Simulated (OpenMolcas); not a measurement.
NbBr4: single-point calculation (part 1 of 2)

- system: NbBr4, multiplicity 4
- method: NEVPT2/ANO-RCC-VDZP, DKH2 (OpenMolcas 26.06)

The geometry is that of the parent species in another charge or spin state. The geometry comes from this level: GFN2-xTB.

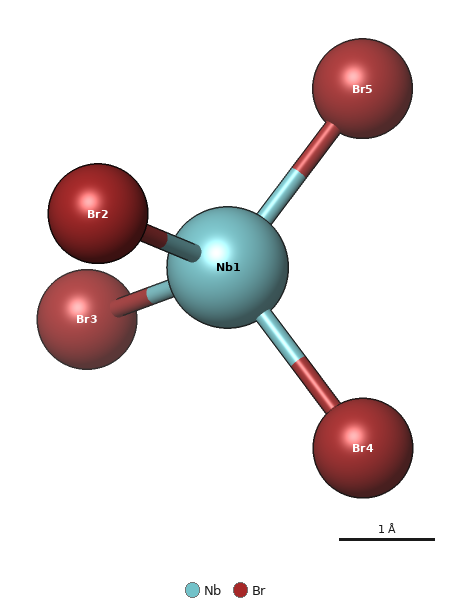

*The structure (ball-and-stick view, seen at a tilt; atoms are numbered from 1 in the order of the input). Sticks mark near contacts.*

**Input file**
```
* Br4Nb NEVPT2

&gateway
  coord = struct.xyz
  basis = ANO-RCC-VDZP
  group = NoSym
  ricd

&seward

&rasscf
  fileorb = $CurrDir/step2.RasOrb
  spin = 4
  nactel = 5 0 0
  inactive = 88
  ras2 = 7
  orblisting = Nothing
  orbappear = Compact

&caspt2
  sc-nevpt2
```

**File struct.xyz**
```
5

Nb    -0.000060     0.000100     0.000000
Br     0.035630    -0.028490     2.425790
Br     2.293690     0.022330    -0.791420
Br    -1.160930     1.968510    -0.815200
Br    -1.168330    -1.962450    -0.819170
```

Launch command:
```bash
export MOLCAS_MEM=1860
pymolcas step8.input > step8.log
```

**Log**
```
--- Start Module: gateway ---

                                              &GATEWAY

                       available to each process: 1.9 GB of memory, 1 thread

++    Symmetry information:
      ---------------------

                    Character Table for C1

                             E
                    a        1  x, y, xy, Rz, z, xz, Ry, yz, Rx, I
--

++    Basis set information:
      ----------------------

      Basis set label: NB.ANO-RCC...6S5P3D1F.

      Electronic valence basis set:
      ------------------
      Associated Effective Charge  41.000000 au
      Associated Actual Charge     41.000000 au
      Nuclear Model: Point charge

      Shell  nPrim  nBasis  Cartesian Spherical Contaminant
         s      21       6        X
         p      18       5        X
         d      13       3                 X
         f       6       1                 X

      Basis set label: BR.ANO-RCC...5S4P2D.

      Electronic valence basis set:
      ------------------
      Associated Effective Charge  35.000000 au
      Associated Actual Charge     35.000000 au
      Nuclear Model: Point charge

      Shell  nPrim  nBasis  Cartesian Spherical Contaminant
         s      20       5        X
         p      17       4        X
         d      11       2                 X
--

++    Molecular structure info:
      -------------------------

                    ************************************************
                    **** Cartesian Coordinates / bohr, angstrom ****
                    ************************************************

     Center  Label                x              y              z                     x              y              z
        1      NB1             -0.000113       0.000189       0.000000             -0.000060       0.000100       0.000000
        2      BR2              0.067331      -0.053838       4.584079              0.035630      -0.028490       2.425790
        3      BR3              4.334446       0.042198      -1.495567              2.293690       0.022330      -0.791420
        4      BR4             -2.193840       3.719945      -1.540505             -1.160930       1.968510      -0.815200
        5      BR5             -2.207824      -3.708493      -1.548007             -1.168330      -1.962450      -0.819170

                    ***************************************
                    *    InterNuclear Distances / bohr    *
                    ***************************************

               1 NB1           2 BR2           3 BR3           4 BR4           5 BR5
    1 NB1      0.000000
    2 BR2      4.584893        0.000000
    3 BR3      4.585509        7.428296        0.000000
    4 BR4      4.584994        7.540879        7.493087        0.000000
    5 BR5      4.585263        7.492350        7.541334        7.428455        0.000000

                    *******************************************
                    *    InterNuclear Distances / angstrom    *
                    *******************************************

               1 NB1           2 BR2           3 BR3           4 BR4           5 BR5
    1 NB1      0.000000
    2 BR2      2.426221        0.000000
    3 BR3      2.426547        3.930885        0.000000
    4 BR4      2.426275        3.990461        3.965171        0.000000
    5 BR5      2.426416        3.964781        3.990702        3.930969        0.000000
--

            Nuclear Potential Energy           2233.54995185 au

--- Stop Module: gateway /rc=_RC_ALL_IS_WELL_ ---
--- Module gateway spent 6 seconds ---

--- Start Module: seward ---

                                              &SEWARD

                       available to each process: 1.9 GB of memory, 1 thread

               SEWARD will generate:
                  Multipole Moment integrals up to order  2
                  Kinetic Energy integrals
                  Nuclear Attraction integrals (point charge)
                  One-Electron Hamiltonian integrals
                  Velocity integrals
                  Relativistic Douglas-Kroll-Hess integrals:
                    - Parametrization         : EXP
                    - DKH order of Hamiltonian: 2
                    - DKH order of Properties : 0
                         - multipole moment operators
                         - electric potential operators
                         - contact operators
                  Orbital angular momentum around ( -0.0000   0.0000   0.0000 )
                  Velocity quadrupole around ( -0.0000   0.0000   0.0000 )
                  Atomic mean-field integrals
                  RI decomposed two-electron repulsion integrals stored Cholesky style
                   - acCD auxiliary basis
                   - CD Threshold:   1.00E-04

                   Integrals are discarded if absolute value <: 1.00E-14
                   Integral cutoff threshold is set to       <: 1.00E-16

            Nuclear Potential Energy           2233.54995185 au

      Basis set specifications :
      Symmetry species         a
      Basis functions          151

--- Stop Module: seward /rc=_RC_ALL_IS_WELL_ ---
--- Module seward spent 13 seconds ---

--- Start Module: rasscf ---

                                              &RASSCF

                       available to each process: 1.9 GB of memory, 1 thread

      Header of the ONEINT file:
      --------------------------

      OrdInt status: non-squared

      Cartesian coordinates in angstrom:
      -----------------------------------------------------
      No.  Label        X            Y            Z
      -----------------------------------------------------
       1   NB1       -0.00006000   0.00010000   0.00000000
       2   BR2        0.03563000  -0.02849000   2.42579000
       3   BR3        2.29369000   0.02233000  -0.79142000
       4   BR4       -1.16093000   1.96851000  -0.81520000
       5   BR5       -1.16833000  -1.96245000  -0.81917000
      -----------------------------------------------------
      Nuclear repulsion energy = 2233.54995185

++    Wave function specifications:
      -----------------------------

      Number of closed shell electrons         176
      Number of electrons in active shells       5
      Max number of holes in RAS1 space          0
      Max nr of electrons in RAS3 space          0
      Number of inactive orbitals               88
      Number of active orbitals                  7
      Number of secondary orbitals              56
      Spin quantum number                      1.5
      State symmetry                             1
--

++    Orbital specifications:
      -----------------------

      Symmetry species                           1
                                                 a
      Frozen orbitals                            0
      Inactive orbitals                         88
      Active orbitals                            7
      RAS1 orbitals                              0
      RAS2 orbitals                              7
      RAS3 orbitals                              0
      Secondary orbitals                        56
      Deleted orbitals                           0
      Number of basis functions                151
--

++    CI expansion specifications:
      ----------------------------

      Number of CSFs                           224
      Number of determinants                   245
      Number of root(s) required                 1
      Root chosen for geometry opt.              1
      CI root used                               1

      highest root included in the CI            1
      max. size of the explicit Hamiltonian    200
--

++    Optimization specifications:
      ----------------------------

      RASSCF algorithm: LK RI/DF
      Maximum number of macro iterations       200
      Maximum number of SX iterations          100
      Threshold for RASSCF energy            1.000E-08
      Threshold for max MO rotation          1.000E-01
      Threshold for max BLB element          1.000E-04
      Level shift parameter                  5.000E-01
      Make Quasi-Newton update
--

      The MO-coefficients are taken from the file:
      step2.RasOrb
      Title: RASSCF average (pseudo-natural) orbitals

      Total molecular charge    0.00

      ************************************************************************************************************************
      *                                            Wave function control section                                             *
      ************************************************************************************************************************

                                         RASSCF iterations: Energy and convergence statistics
                                         ----------------------------------------------------

          iter iter root      energy       change     param      element    value   shift minimum  type update hh:mm:ss
 Nr of preliminary CI iterations:   1
      Total energies have been shifted. Add               -14000.00 au
        1   1   26    1  -234.26316539    0.00E+00   5.08E-02   72 145 1 -3.58E-02*  0.50   0.00    SX    NO    0:00:03
        2   3   22    1  -234.27123090   -8.07E-03* -4.58E-02   72 148 1  1.11E-02*  0.49   0.00    SX    NO    0:00:01
        3   3   19    1  -234.27333015   -2.10E-03* -6.55E-02   79  92 1  5.16E-03*  0.49   0.00    SX    NO    0:00:01
        4   4   18    1  -234.27505465   -1.72E-03*  9.06E-02   90 130 1 -3.87E-03*  0.49   0.00    SX    NO    0:00:01
        5   4   18    1  -234.27675494   -1.70E-03* -1.68E-01*  90 100 1 -4.08E-03*  0.49   2.50    QN   YES    0:00:01
        6   3   19    1  -234.27911316   -2.36E-03*  3.14E-02   90 100 1 -5.71E-03*  0.48   1.32    QN   YES    0:00:01
        7   3   19    1  -234.27863549    4.78E-04*  2.70E-02   90 100 1 -5.67E-03*  0.48  -0.50    LS   YES    0:00:01
        8   3   19    1  -234.27906141   -4.26E-04* -5.93E-02   90 100 1 -5.70E-03*  0.48   2.50    QN   YES    0:00:01
        9   3   20    1  -234.27981101   -7.50E-04* -1.10E-01*  90 130 1 -6.84E-03*  0.48   2.50    QN   YES    0:00:01
       10   3   19    1  -234.28107168   -1.26E-03* -1.02E-01*  90 130 1 -1.03E-02*  0.48   1.85    QN   YES    0:00:01
       11   3   18    1  -234.28229672   -1.23E-03* -7.63E-02   90 130 1 -1.25E-02*  0.48   1.66    QN   YES    0:00:01
       12   3   18    1  -234.28355085   -1.25E-03* -7.36E-02   90 130 1 -1.22E-02*  0.48   2.11    QN   YES    0:00:01
       13   3   18    1  -234.28528523   -1.73E-03*  6.85E-02   90 120 1  1.03E-02*  0.48   2.11    QN   YES    0:00:01
       14   3   18    1  -234.28709139   -1.81E-03* -5.78E-02   90 120 1  7.55E-03*  0.48   1.90    QN   YES    0:00:01
       15   3   17    1  -234.28845139   -1.36E-03* -4.37E-02   90 120 1  3.93E-03*  0.48   1.82    QN   YES    0:00:01
       16   3   14    1  -234.28928341   -8.32E-04* -3.69E-02   90 148 1  3.85E-03*  0.48   1.78    QN   YES    0:00:01
       17   3   14    1  -234.28979466   -5.11E-04* -2.97E-02   90 130 1  3.97E-03*  0.48   1.82    QN   YES    0:00:01
       18   3   14    1  -234.29011503   -3.20E-04* -1.83E-02   90 130 1  3.29E-03*  0.48   1.72    LS   YES    0:00:01
       19   3   14    1  -234.29018408   -6.91E-05* -1.01E-02   90 130 1  2.88E-03*  0.48   1.19    QN   YES    0:00:01
       20   3   13    1  -234.29028514   -1.01E-04* -1.36E-02   90 100 1  1.83E-03*  0.48   2.49    LS   YES    0:00:01
       21   3   13    1  -234.29034253   -5.74E-05* -9.50E-03   89 117 1 -1.12E-03*  0.48   1.13    QN   YES    0:00:01
       22   3   13    1  -234.29037998   -3.75E-05* -1.32E-02   89 117 1 -7.47E-04*  0.48   2.50    LS   YES    0:00:01
       23   3   13    1  -234.29040590   -2.59E-05*  9.70E-03   90 130 1 -7.19E-04*  0.48   1.35    QN   YES    0:00:01
       24   3   12    1  -234.29042459   -1.87E-05* -1.13E-02   75  97 1  3.80E-04*  0.48   1.61    QN   YES    0:00:01
       25   3   12    1  -234.29043411   -9.52E-06* -5.40E-03   75  95 1 -2.89E-04*  0.48   1.33    QN   YES    0:00:01
       26   3   11    1  -234.29043832   -4.21E-06* -4.17E-03   79  89 1 -2.46E-04*  0.48   1.55    QN   YES    0:00:01
       27   3   11    1  -234.29044080   -2.48E-06* -2.67E-03   79  89 1 -2.46E-04*  0.48   1.46    QN   YES    0:00:01
       28   3   11    1  -234.29044192   -1.12E-06* -2.76E-03   79  89 1 -2.47E-04*  0.48   1.76    QN   YES    0:00:01
       29   3   11    1  -234.29044290   -9.79E-07*  3.30E-03   79  89 1 -2.47E-04*  0.48   1.92    QN   YES    0:00:01
       30   3   11    1  -234.29044405   -1.15E-06*  3.79E-03   79  89 1 -2.47E-04*  0.48   1.97    QN   YES    0:00:01
       31   3   11    1  -234.29044554   -1.49E-06*  5.49E-03   79  89 1 -2.46E-04*  0.48   2.05    QN   YES    0:00:01
       32   4   11    1  -234.29044766   -2.12E-06*  8.37E-03   79  89 1 -2.45E-04*  0.48   2.09    QN   YES    0:00:01
       33   4   11    1  -234.29045072   -3.07E-06*  1.19E-02   90 101 1 -2.52E-04*  0.48   2.08    QN   YES    0:00:01
       34   4   12    1  -234.29045488   -4.15E-06*  1.49E-02   90 101 1 -2.92E-04*  0.48   2.04    QN   YES    0:00:01
       35   4   11    1  -234.29045995   -5.07E-06*  1.68E-02   90 100 1 -2.92E-04*  0.48   1.99    QN   YES    0:00:01
       36   4   11    1  -234.29046576   -5.81E-06* -1.93E-02   90 100 1 -2.53E-04*  0.48   2.00    QN   YES    0:00:01
       37   4   12    1  -234.29047259   -6.83E-06* -2.45E-02   90 116 1  2.65E-04*  0.48   2.08    QN   YES    0:00:01
       38   4   12    1  -234.29048126   -8.67E-06* -3.16E-02   80 100 1 -3.15E-04*  0.48   2.10    QN   YES    0:00:01
       39   4   12    1  -234.29049225   -1.10E-05* -3.47E-02   90 100 1  3.70E-04*  0.48   1.98    QN   YES    0:00:01
       40   4   12    1  -234.29050460   -1.23E-05* -3.00E-02   90 100 1  5.68E-04*  0.48   1.84    QN   YES    0:00:01
       41   4   12    1  -234.29051675   -1.21E-05* -2.60E-02   90 100 1  5.91E-04*  0.48   1.83    QN   YES    0:00:01
       42   4   12    1  -234.29052772   -1.10E-05* -2.36E-02   90 100 1  4.18E-04*  0.48   1.85    QN   YES    0:00:01
       43   4   12    1  -234.29053782   -1.01E-05*  2.65E-02   80 100 1  3.11E-04*  0.48   1.87    QN   YES    0:00:01
       44   4   12    1  -234.29054723   -9.41E-06*  2.32E-02   75  95 1 -3.30E-04*  0.48   1.90    QN   YES    0:00:01
       45   4   12    1  -234.29055634   -9.11E-06*  4.53E-02   90 100 1 -3.87E-04*  0.48   1.74    QN   YES    0:00:01
       46   4   12    1  -234.29056267   -6.33E-06* -1.60E-02   90 100 1 -4.41E-04*  0.48   1.01    QN   YES    0:00:01
       47   4   12    1  -234.29056980   -7.13E-06* -1.34E-02   90 116 1  3.81E-04*  0.48   0.96    QN   YES    0:00:01
       48   3   11    1  -234.29057600   -6.20E-06* -1.89E-02   90 116 1  2.89E-04*  0.48   2.50    LS   YES    0:00:01
       49   4   11    1  -234.29058106   -5.06E-06*  2.27E-02   75  95 1  2.87E-04*  0.48   1.63    QN   YES    0:00:01
       50   4   11    1  -234.29058697   -5.91E-06*  2.85E-02   75  95 1  2.68E-04*  0.48   2.39    LS   YES    0:00:01
       51   4   12    1  -234.29059002   -3.05E-06*  1.62E-02   90 100 1  4.27E-04*  0.48   1.12    QN   YES    0:00:01
       52   4   11    1  -234.29059486   -4.85E-06*  2.23E-02   90 100 1  2.99E-04*  0.48   2.50    LS   YES    0:00:01
       53   4   11    1  -234.29059855   -3.69E-06* -1.63E-02   90 114 1  1.88E-04*  0.48   1.61    QN   YES    0:00:01
       54   4   11    1  -234.29060197   -3.42E-06* -2.81E-02   90 101 1 -1.40E-04*  0.48   2.05    QN   YES    0:00:01
       55   4   11    1  -234.29060495   -2.98E-06* -8.30E-03   75  97 1 -1.64E-04*  0.48   1.46    QN   YES    0:00:01
       56   4   11    1  -234.29060616   -1.21E-06* -2.51E-02   90 130 1  9.45E-05   0.48   0.96    QN   YES    0:00:01
       57   4   10    1  -234.29060705   -8.86E-07* -1.10E-03   90 114 1 -7.92E-05   0.48   0.97    QN   YES    0:00:01
       58   3   10    1  -234.29060767   -6.16E-07* -1.64E-03   79 119 1 -6.51E-05   0.48   2.50    LS   YES    0:00:01
       59   3   10    1  -234.29060812   -4.51E-07* -8.19E-03   75  97 1  1.08E-04*  0.48   1.32    QN   YES    0:00:01
       60   4   10    1  -234.29060868   -5.68E-07* -2.59E-02   75  97 1  1.02E-04*  0.48   2.45    QN   YES    0:00:01
       61   4   10    1  -234.29060998   -1.29E-06* -2.65E-02   79 119 1  1.27E-04*  0.48   1.80    QN   YES    0:00:01
       62   4   11    1  -234.29061112   -1.14E-06* -3.51E-02   90 108 1  1.37E-04*  0.48   2.50    LS   YES    0:00:01
       63   4   11    1  -234.29061177   -6.47E-07* -2.75E-02   90 108 1  1.68E-04*  0.48   1.10    QN   YES    0:00:01
       64   4   11    1  -234.29061372   -1.95E-06* -2.61E-01*  75  97 1 -1.94E-04*  0.48   2.50    QN   YES    0:00:01
       65   5   13    1  -234.29052967    8.40E-05* -1.04E-01*  79 102 1  1.26E-03*  0.48   0.41    QN   YES    0:00:01
       66   4   13    1  -234.29062098   -9.13E-05* -2.72E-02   79 102 1  5.45E-04*  0.48   2.50    QN   YES    0:00:01
       67   3   13    1  -234.29063415   -1.32E-05*  5.86E-03   75  89 1  5.70E-04*  0.48   0.98    QN   YES    0:00:01
       68   3   13    1  -234.29063976   -5.61E-06*  3.11E-02   75  89 1  5.86E-04*  0.48   2.02    QN   YES    0:00:01
       69   4   13    1  -234.29065119   -1.14E-05*  1.25E-01*  79 119 1 -1.05E-03*  0.48   2.50    QN   YES    0:00:01
       70   4   14    1  -234.29068671   -3.55E-05*  9.85E-02   79 111 1  2.49E-03*  0.48   1.10    QN   YES    0:00:01
       71   4   14    1  -234.29068907   -2.36E-06* -1.69E-02   79 111 1  3.35E-03*  0.48   0.59    QN   YES    0:00:01
```

Run time: the OpenMolcas run behind this (5 atoms in its input) needed 3.6 min of wall time on one thread of Arm Neoverse V1. The host was shared with other jobs.
